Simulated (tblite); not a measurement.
## Geometry relaxation, with input and output: C6H7NSi

System: C6H7NSi.
Method: GFN2-xTB geometry optimisation, gas phase (tblite 0.8.0).

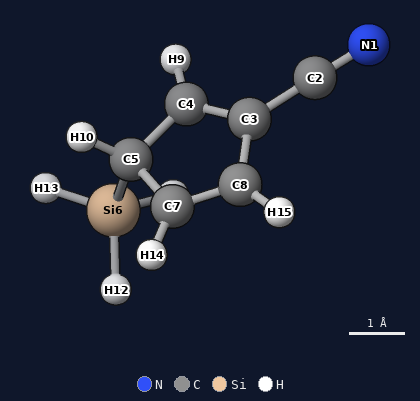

The structure as given in the input (ball-and-stick view, seen at a tilt; atoms are numbered from 1 in the order of the input). Bond lengths as drawn: C–C 1.32 to 1.49 Å, C–H 1.07 to 1.10 Å, C–N 1.17 Å, C–Si 1.88 Å and H–Si 1.46 to 1.49 Å.

### Summary

```tsv
quantity	value
outcome	converged
total energy	−571.2682 eV
hardware	1 CPU thread, shared host
wall time	0.74 s
peak memory	0.18 GiB
```

### Input
```
{"job": {"xc": "GFN2-xTB", "basis": "xTB", "kind": "relax"}, "charge": 0, "multiplicity": 1}
N      1.018300    -2.819100    -1.584800
C      1.019700    -1.785900    -1.037300
C      1.030200    -0.525600    -0.342000
C      0.521700     0.622800    -0.815400
C      0.701000     1.712900     0.187800
Si    -1.038200     2.118100     0.766100
C      1.385900     1.003900     1.268400
C      1.579800    -0.274500     0.988300
H      0.045300     0.767300    -1.765900
H      1.229600     2.589500    -0.193000
H     -1.918600     1.002400     0.380100
H     -1.072200     2.176300     2.253300
H     -1.538800     3.342100     0.153500
H      1.715600     1.447000     2.219200
H      2.054500    -0.966600     1.656700
```

The first line tells a small driver script what to run in tblite; the rest is the geometry in Å.

Launched with:
```bash
OMP_NUM_THREADS=1 python <driver script> task.json out
```

### The program's output
```
step      E/eV     max force
  0    -570.97432    2.740
  1    -570.97177    6.361
  2    -571.07407    1.762
  3    -571.11203    0.869
  4    -571.13146    0.386
  5    -571.14568    0.385
  6    -571.16201    0.412
  7    -571.17109    0.289
  8    -571.17696    0.180
  9    -571.18157    0.222
 10    -571.18605    0.172
 11    -571.18897    0.130
 12    -571.19062    0.092
 13    -571.19184    0.107
 14    -571.19348    0.119
 15    -571.19538    0.107
 16    -571.19695    0.091
 17    -571.19793    0.067
 18    -571.19866    0.060
 19    -571.19929    0.061
 20    -571.19980    0.062
 21    -571.20021    0.055
 22    -571.20071    0.055
 23    -571.20157    0.088
 24    -571.20293    0.104
 25    -571.20457    0.104
 26    -571.20585    0.085
 27    -571.20681    0.089
 28    -571.20780    0.088
 29    -571.20891    0.085
 30    -571.21035    0.097
 31    -571.21219    0.100
 32    -571.21459    0.127
 33    -571.21758    0.149
 34    -571.22089    0.175
 35    -571.22379    0.129
 36    -571.22586    0.119
 37    -571.22776    0.112
 38    -571.23000    0.125
 39    -571.23069    0.213
 40    -571.23430    0.123
 41    -571.23649    0.092
 42    -571.24083    0.137
 43    -571.24397    0.158
 44    -571.24847    0.153
 45    -571.25172    0.150
 46    -571.25361    0.139
 47    -571.25522    0.116
 48    -571.25727    0.122
 49    -571.25930    0.134
 50    -571.26119    0.156
 51    -571.26262    0.115
 52    -571.26332    0.056
 53    -571.26388    0.044
 54    -571.26418    0.071
 55    -571.26442    0.064
 56    -571.26467    0.048
 57    -571.26491    0.043
 58    -571.26511    0.061
 59    -571.26533    0.073
 60    -571.26558    0.044
 61    -571.26576    0.034
 62    -571.26587    0.033
 63    -571.26593    0.025
 64    -571.26601    0.042
 65    -571.26611    0.079
 66    -571.26625    0.041
 67    -571.26640    0.026
 68    -571.26660    0.026
 69    -571.26669    0.030
 70    -571.26685    0.029
 71    -571.26695    0.024
 72    -571.26709    0.030
 73    -571.26723    0.032
 74    -571.26736    0.022
 75    -571.26744    0.026
 76    -571.26749    0.022
 77    -571.26755    0.026
 78    -571.26760    0.023
 79    -571.26764    0.015
 80    -571.26766    0.011
 81    -571.26768    0.013
 82    -571.26771    0.021
 83    -571.26775    0.026
 84    -571.26780    0.024
 85    -571.26785    0.019
 86    -571.26789    0.018
 87    -571.26792    0.014
 88    -571.26795    0.011
 89    -571.26797    0.008
 90    -571.26798    0.010
 91    -571.26800    0.010
 92    -571.26801    0.010
 93    -571.26802    0.008
 94    -571.26803    0.007
 95    -571.26804    0.007
 96    -571.26805    0.012
 97    -571.26806    0.016
 98    -571.26808    0.017
 99    -571.26810    0.016
100    -571.26811    0.014
101    -571.26812    0.011
102    -571.26813    0.008
103    -571.26813    0.009
104    -571.26814    0.010
105    -571.26815    0.012
106    -571.26815    0.010
107    -571.26816    0.006
108    -571.26816    0.004
109    -571.26816    0.003
110    -571.26817    0.005
111    -571.26817    0.004
112    -571.26817    0.004
113    -571.26817    0.003
114    -571.26817    0.002
```

### Trajectory as extended XYZ (Å, eV, eV/Å), 7 of the 12 frames kept, from step=0 to step=114
```
15
Properties=species:S:1:pos:R:3:forces:R:3 step=0 energy=-570.97432
N     1.0183   -2.8191   -1.5848   -0.0010   2.4380   1.2510
C     1.0197   -1.7859   -1.0373    0.0490  -1.3240  -0.4640
C     1.0302   -0.5256   -0.3420    0.2760  -1.5790  -0.0830
C     0.5217    0.6228   -0.8154    0.1250   0.8590  -0.3190
C     0.7010    1.7129    0.1878    0.4340  -0.4450  -0.7640
Si   -1.0382    2.1181    0.7661   -1.2640  -0.0520   0.8450
C     1.3859    1.0039    1.2684    0.7180   1.0710   1.4250
C     1.5798   -0.2745    0.9883   -0.0850  -0.9550  -0.5200
H     0.0453    0.7673   -1.7659    0.0220   0.0270  -0.0990
H     1.2296    2.5895   -0.1930   -0.1570  -0.0940   0.0700
H    -1.9186    1.0024    0.3801    0.0510   0.1280   0.0540
H    -1.0722    2.1763    2.2533    0.0580   0.1390  -0.4470
H    -1.5388    3.3421    0.1535    0.0890   0.0980  -0.0380
H     1.7156    1.4470    2.2192   -0.2830   0.0130  -0.6870
H     2.0545   -0.9666    1.6567   -0.0340  -0.3230  -0.2240
15
Properties=species:S:1:pos:R:3:forces:R:3 step=20 energy=-571.19980
N     1.0214   -2.7966   -1.5347    0.0010   0.0180   0.0190
C     1.0346   -1.7791   -1.0030    0.0170   0.0120  -0.0020
C     1.0460   -0.5360   -0.3503   -0.0100  -0.0120  -0.0030
C     0.5751    0.6389   -0.8499    0.0070  -0.0050   0.0020
C     0.6944    1.6775    0.1839    0.0130  -0.0130   0.0070
Si   -1.1041    2.0842    0.8055   -0.0190   0.0200  -0.0060
C     1.4151    0.9946    1.2761    0.0130  -0.0160   0.0210
C     1.5756   -0.3064    0.9771   -0.0070  -0.0110  -0.0340
H     0.1437    0.7929   -1.8229    0.0080   0.0060   0.0280
H     1.1318    2.6179   -0.1425    0.0200  -0.0110  -0.0140
H    -2.0028    0.9918    0.4412    0.0250   0.0060   0.0470
H    -1.0714    2.2774    2.2543    0.0110   0.0140  -0.0200
H    -1.4947    3.3289    0.1394   -0.0170  -0.0320  -0.0150
H     1.7368    1.4905    2.1732   -0.0350   0.0100   0.0250
H     2.0325   -1.0659    1.5874   -0.0270   0.0130  -0.0540
15
Properties=species:S:1:pos:R:3:forces:R:3 step=41 energy=-571.23649
N     1.0949   -2.7998   -1.5421   -0.0090   0.0390  -0.0420
C     1.0689   -1.7541   -1.0691   -0.0140   0.0620  -0.0360
C     1.0481   -0.5074   -0.4226   -0.0510   0.0050   0.0190
C     0.5956    0.6929   -0.8793    0.0230   0.0250   0.0610
C     0.6920    1.6758    0.2115    0.0710   0.0110   0.0370
Si   -1.0896    2.1089    0.8274    0.0350  -0.0260  -0.0310
C     1.3477    0.9321    1.3056   -0.0120  -0.0650  -0.0110
C     1.5183   -0.3487    0.9354    0.0070  -0.0410  -0.0020
H     0.1929    0.9094   -1.8540    0.0510  -0.0370   0.0600
H     1.1669    2.6212   -0.0368    0.0070   0.0160  -0.0900
H    -1.8584    0.8728    0.8527   -0.0530  -0.0300   0.0590
H    -0.9347    2.7154    2.1469   -0.0450   0.0120   0.0390
H    -1.6503    3.0830   -0.1048   -0.0390   0.0090  -0.0620
H     1.5978    1.3626    2.2589    0.0270   0.0270  -0.0650
H     1.9441   -1.1535    1.5051    0.0000  -0.0070   0.0620
15
Properties=species:S:1:pos:R:3:forces:R:3 step=62 energy=-571.26587
N     1.0846   -2.6908   -1.7253   -0.0210  -0.0170  -0.0040
C     1.0460   -1.7095   -1.1311    0.0040   0.0210   0.0130
C     1.0212   -0.5115   -0.4004   -0.0010   0.0070  -0.0020
C     0.6166    0.7077   -0.8519   -0.0050   0.0060   0.0050
C     0.7269    1.6781    0.2420   -0.0080   0.0070   0.0070
Si   -1.0718    2.0966    0.8269    0.0040  -0.0050  -0.0060
C     1.3475    0.9081    1.3355    0.0090  -0.0020  -0.0030
C     1.4720   -0.3804    0.9654    0.0080  -0.0020  -0.0040
H     0.2490    0.9366   -1.8352    0.0060   0.0050  -0.0040
H     1.2007    2.6229   -0.0114    0.0150   0.0000   0.0010
H    -1.7468    0.8524    1.1736   -0.0120  -0.0310  -0.0040
H    -0.9448    2.9744    1.9903   -0.0050   0.0110  -0.0090
H    -1.7360    2.7883   -0.2771   -0.0060   0.0060  -0.0010
H     1.6168    1.3359    2.2835    0.0040  -0.0030   0.0030
H     1.8521   -1.1981    1.5499    0.0090  -0.0020   0.0080
15
Properties=species:S:1:pos:R:3:forces:R:3 step=72 energy=-571.26709
N     1.0344   -2.6807   -1.7298    0.0000  -0.0290  -0.0090
C     1.0317   -1.7017   -1.1308   -0.0090   0.0030   0.0050
C     1.0298   -0.5058   -0.3977   -0.0120   0.0170  -0.0010
C     0.6257    0.7149   -0.8462    0.0050   0.0100   0.0010
C     0.7349    1.6821    0.2502    0.0120  -0.0020   0.0110
Si   -1.0734    2.0811    0.8180   -0.0040   0.0150   0.0150
C     1.3563    0.9092    1.3412    0.0010  -0.0090   0.0040
C     1.4827   -0.3781    0.9674    0.0050  -0.0010  -0.0030
H     0.2572    0.9492   -1.8277    0.0060  -0.0090  -0.0110
H     1.2074    2.6288    0.0012   -0.0050   0.0000   0.0080
H    -1.7393    0.8341    1.1778    0.0130  -0.0030  -0.0070
H    -0.9615    2.9871    1.9610   -0.0060  -0.0050   0.0160
H    -1.7415    2.7552   -0.2936   -0.0110  -0.0010  -0.0240
H     1.6241    1.3305    2.2924    0.0060   0.0160   0.0010
H     1.8655   -1.1953    1.5515    0.0000  -0.0020  -0.0070
15
Properties=species:S:1:pos:R:3:forces:R:3 step=93 energy=-571.26802
N     0.9984   -2.6863   -1.7073   -0.0030   0.0010   0.0020
C     1.0095   -1.6997   -1.1205    0.0020  -0.0010  -0.0010
C     1.0251   -0.4984   -0.3955    0.0000   0.0020  -0.0020
C     0.6304    0.7254   -0.8446    0.0000   0.0030  -0.0010
C     0.7453    1.6907    0.2530   -0.0030   0.0020   0.0010
Si   -1.0720    2.0707    0.8117    0.0020  -0.0060  -0.0050
C     1.3679    0.9161    1.3411   -0.0030   0.0010   0.0020
C     1.4866   -0.3721    0.9667   -0.0010   0.0020   0.0010
H     0.2609    0.9596   -1.8259    0.0050  -0.0010  -0.0050
H     1.2114    2.6416    0.0096    0.0000  -0.0010  -0.0020
H    -1.7226    0.8071    1.1406    0.0010   0.0030   0.0000
H    -0.9893    2.9562    1.9730    0.0040  -0.0020   0.0030
H    -1.7312    2.7512   -0.3029   -0.0050  -0.0020   0.0030
H     1.6441    1.3402    2.2888    0.0030  -0.0020   0.0010
H     1.8694   -1.1918    1.5472   -0.0030   0.0000   0.0030
15
Properties=species:S:1:pos:R:3:forces:R:3 step=114 energy=-571.26817
N     0.9880   -2.6867   -1.7018    0.0000   0.0010  -0.0010
C     1.0044   -1.6982   -1.1184    0.0000   0.0000   0.0020
C     1.0241   -0.4955   -0.3958    0.0010   0.0000   0.0000
C     0.6363    0.7296   -0.8482    0.0010   0.0000   0.0000
C     0.7496    1.6947    0.2491   -0.0010   0.0010   0.0000
Si   -1.0692    2.0639    0.8114    0.0010   0.0020  -0.0010
C     1.3673    0.9201    1.3398    0.0000   0.0000   0.0000
C     1.4810   -0.3694    0.9677    0.0010   0.0000  -0.0010
H     0.2743    0.9644   -1.8322   -0.0010  -0.0010   0.0000
H     1.2126    2.6472    0.0072    0.0000   0.0010   0.0000
H    -1.7118    0.7964    1.1395   -0.0010  -0.0020   0.0000
H    -0.9852    2.9461    1.9753    0.0000   0.0000   0.0000
H    -1.7383    2.7434   -0.2977    0.0000   0.0000   0.0000
H     1.6435    1.3443    2.2875    0.0000  -0.0010   0.0000
H     1.8575   -1.1897    1.5515   -0.0010   0.0000  -0.0010
```

Hardware used: one thread of Arm Neoverse V1. The machine was shared with other jobs.
